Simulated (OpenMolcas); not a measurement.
## Single-point calculation of GeH4 (part 1 of 2)

System: GeH4, SMILES [GeH4].
Method: HF/ANO-RCC-MB, RHF, DKH2 (OpenMolcas 26.06).

The geometry comes from this level: PBE0-D4/def2-TZVP.

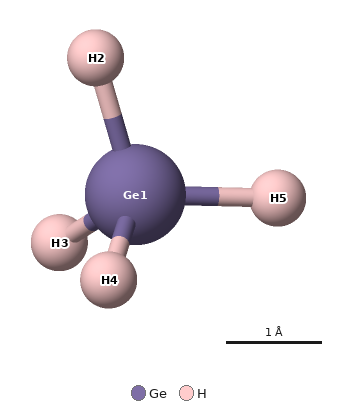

**Figure 1.** The input geometry (ball-and-stick view, seen at a tilt; atoms are numbered from 1 in the order of the input). Sticks mark near contacts.

## Summary

```tsv
quantity	value
outcome	converged
total energy	−2099.269185 hartree
basis functions	22
HOMO	−13.57 eV
LUMO	8.11 eV
dipole moment	0.00 debye
hardware	1 thread of Intel Xeon @ 2.50GHz (Skylake/Cascade Lake), 160 GiB of memory available, shared host
wall time	4.2 s
peak memory	0.41 GiB
```

## Input file
```
* GeH4 Hartree-Fock
&GATEWAY
COORD = mol.xyz
BASIS = ANO-RCC-MB
GROUP = NoSym
&SEWARD
&SCF
PRORBITALS = 0
&LOCALISATION
OCCUPIED
FREEZE
PIPEK-MEZEY
&LOCALISATION
FILEORB = $Project.LocOrb
VIRTUAL
PIPEK-MEZEY
```

## File mol.xyz
```
5

Ge     0.000100     0.000100     0.000000
H      1.148100    -0.756300     0.680600
H     -1.238800    -0.030000     0.904200
H     -0.329200    -0.669100    -1.340600
H      0.419800     1.455400    -0.244100
```

Launch command:
```bash
export MOLCAS_MEM=1860
pymolcas step1.input > step1.log
```

## The program's output
```
--- Start Module: gateway ---

                                              &GATEWAY

                       available to each process: 1.9 GB of memory, 1 thread

++    Symmetry information:
      ---------------------

                    Character Table for C1

                             E
                    a        1  x, y, xy, Rz, z, xz, Ry, yz, Rx, I
--

++    Basis set information:
      ----------------------

      Basis set label: GE.ANO-RCC...4S3P1D.

      Electronic valence basis set:
      ------------------
      Associated Effective Charge  32.000000 au
      Associated Actual Charge     32.000000 au
      Nuclear Model: Point charge

      Shell  nPrim  nBasis  Cartesian Spherical Contaminant
         s      20       4        X
         p      17       3        X
         d      11       1                 X

      Basis set label: H.ANO-RCC...1S.

      Electronic valence basis set:
      ------------------
      Associated Effective Charge   1.000000 au
      Associated Actual Charge      1.000000 au
      Nuclear Model: Point charge

      Shell  nPrim  nBasis  Cartesian Spherical Contaminant
         s       8       1        X
--

++    Molecular structure info:
      -------------------------

                    ************************************************
                    **** Cartesian Coordinates / bohr, angstrom ****
                    ************************************************

     Center  Label                x              y              z                     x              y              z
        1      GE1              0.000189       0.000189       0.000000              0.000100       0.000100       0.000000
        2      H2               2.169595      -1.429200       1.286148              1.148100      -0.756300       0.680600
        3      H3              -2.340993      -0.056692       1.708690             -1.238800      -0.030000       0.904200
        4      H4              -0.622098      -1.264416      -2.533367             -0.329200      -0.669100      -1.340600
        5      H5               0.793307       2.750307      -0.461282              0.419800       1.455400      -0.244100

                    ***************************************
                    *    InterNuclear Distances / bohr    *
                    ***************************************

               1 GE1           2 H2            3 H3            4 H4            5 H5
    1 GE1      0.000000
    2 H2       2.898905        0.000000
    3 H3       2.898964        4.733679        0.000000
    4 H4       2.899037        4.733856        4.733735        0.000000
    5 H5       2.899132        4.734550        4.734117        4.734439        0.000000

                    *******************************************
                    *    InterNuclear Distances / angstrom    *
                    *******************************************

               1 GE1           2 H2            3 H3            4 H4            5 H5
    1 GE1      0.000000
    2 H2       1.534034        0.000000
    3 H3       1.534065        2.504955        0.000000
    4 H4       1.534104        2.505049        2.504985        0.000000
    5 H5       1.534155        2.505416        2.505187        2.505357        0.000000

                    **************************************
                    *    Valence Bond Angles / degree    *
                    **************************************
                          Atom centers                 Phi
                      2 H2       1 GE1      3 H3       109.46
                      2 H2       1 GE1      4 H4       109.47
                      2 H2       1 GE1      5 H5       109.49
                      3 H3       1 GE1      4 H4       109.46
                      3 H3       1 GE1      5 H5       109.47
                      4 H4       1 GE1      5 H5       109.48
--

            Nuclear Potential Energy             45.42042419 au

--- Stop Module: gateway /rc=_RC_ALL_IS_WELL_ ---

--- Start Module: seward ---

                                              &SEWARD

                       available to each process: 1.9 GB of memory, 1 thread

               SEWARD will generate:
                  Multipole Moment integrals up to order  2
                  Kinetic Energy integrals
                  Nuclear Attraction integrals (point charge)
                  One-Electron Hamiltonian integrals
                  Velocity integrals
                  Relativistic Douglas-Kroll-Hess integrals:
                    - Parametrization         : EXP
                    - DKH order of Hamiltonian: 2
                    - DKH order of Properties : 0
                         - multipole moment operators
                         - electric potential operators
                         - contact operators
                  Orbital angular momentum around (  0.0002   0.0002   0.0000 )
                  Velocity quadrupole around (  0.0002   0.0002   0.0000 )
                  Atomic mean-field integrals
                  Two-Electron Repulsion integrals

                   Integrals are discarded if absolute value <: 1.00E-14
                   Integral cutoff threshold is set to       <: 1.00E-16

            Nuclear Potential Energy             45.42042419 au

      Basis set specifications :
      Symmetry species         a
      Basis functions           22

--- Stop Module: seward /rc=_RC_ALL_IS_WELL_ ---
--- Module seward spent 2 seconds ---

--- Start Module: scf ---

                                                &SCF

                       available to each process: 1.9 GB of memory, 1 thread

++    Input section:
      --------------

      Header of the integral files:

      Cartesian coordinates in angstrom:
      -----------------------------------------------------
      No.  Label        X            Y            Z
      -----------------------------------------------------
       1   GE1        0.00010000   0.00010000   0.00000000
       2   H2         1.14810000  -0.75630000   0.68060000
       3   H3        -1.23880000  -0.03000000   0.90420000
       4   H4        -0.32920000  -0.66910000  -1.34060000
       5   H5         0.41980000   1.45540000  -0.24410000
      -----------------------------------------------------
      Nuclear repulsion energy =   45.42042419
--

++    Orbital specifications:
      -----------------------

      Symmetry species               1
                                     a
      Frozen orbitals                0
      Occupied orbitals             18
      Secondary orbitals             4
      Deleted orbitals               0
      Total number of orbitals      22
      Number of basis functions     22
--

      Molecular charge                           0.000

++    Optimization specifications:
      ----------------------------

      SCF Algorithm: Conventional
      Minimized density differences are used
      Number of density matrices in core                 5
      Maximum number of NDDO SCF iterations            400
      Maximum number of HF SCF iterations              400
      Threshold for SCF energy change             1.00E-09
      Threshold for density matrix                1.00E-04
      Threshold for Fock matrix                   1.50E-04
      Threshold for linear dependence             1.00E-09
      Threshold at which DIIS is turned on        1.50E-01
      Maximum depth in the DIIS procedure                5
      Maximum depth in the BFGS Hessian update          30
      Threshold at which QNR/C2DIIS is turned on  7.50E-02
      Threshold for Norm(delta) (QNR/C2DIIS)      1.00E-03
      All orbitals punched on: SCFORB
--

      Input vectors read from INPORB
      Orbital file label: *Guess orbitals

++ Convergence information
                                   SCF        iterations: Energy and convergence statistics

Iter     Tot. SCF        One-elec.       Two-elec.     Energy      Max Dij or  Max Fij      DNorm      TNorm      AccCon     Time
         Energy          Energy          Energy        Change      Delta Norm                                                in Sec.

 The total and one-electron energies are shifted by a value of      2000. a.u.

   1   -99.220762840 -1008.642568628   864.001381599   0.00E+00    1.94E-01*   1.06E-01*    8.12E+00   2.37E+02   None         0.
   2   -99.268575417 -1012.029481779   867.340482173  -4.78E-02*   1.98E-02*   1.08E-02*    6.32E-01   2.37E+02   EDIIS        0.
   3   -99.269170873 -1012.287562311   867.597967249  -5.95E-04*   6.17E-04*   1.64E-03*    3.18E-02   2.37E+02   c2DIIS       0.
   4   -99.269185327 -1012.314270414   867.624660898  -1.45E-05*   9.88E-05    9.69E-05     2.28E-03   2.37E+02   QNRc2DIIS    0.
   5   -99.269185373 -1012.312781959   867.623172397  -4.54E-08*   2.13E-05    1.73E-05     5.66E-05   2.37E+02   QNRc2DIIS    0.
   6   -99.269185374 -1012.312624567   867.623015004  -1.50E-09*   1.20E-06    9.94E-07     1.33E-05   2.37E+02   QNRc2DIIS    0.
   7   -99.269185374 -1012.312644391   867.623034828  -2.73E-12    7.60E-08    4.41E-08     2.21E-03   2.37E+02   QNRc2DIIS    0.

       Convergence after   7 Iterations
--

 *****************************************************************************************************************************
 *                                             SCF/KS-DFT Program, Final results                                             *
 *                                                       Final Results                                                       *
 *****************************************************************************************************************************

::    Total SCF energy                              -2099.2691853741
      One-electron energy                           -3012.3126443914
      Two-electron energy                             867.6230348283
      Nuclear repulsion energy                         45.4204241890
      Kinetic energy (interpolated)                  2229.3153980532
      Virial theorem                                    0.9416654042
      Total spin, S(S+1)                                0.0000000000
      Total spin, S                                     0.0000000000
      Max non-diagonal density matrix element           0.0000001085
      Max non-diagonal Fock matrix element              0.0000000149

      No orbitals printed

++    Molecular charges:
      ------------------

      Mulliken charges per centre
      ---------------------------

                GE1     H2      H3      H4      H5
      Total   31.8946  1.0264  1.0264  1.0263  1.0263

      N-E      0.1054 -0.0264 -0.0264 -0.0263 -0.0263

      Total electronic charge=   36.000000

      Total            charge=   -0.000000
--
```
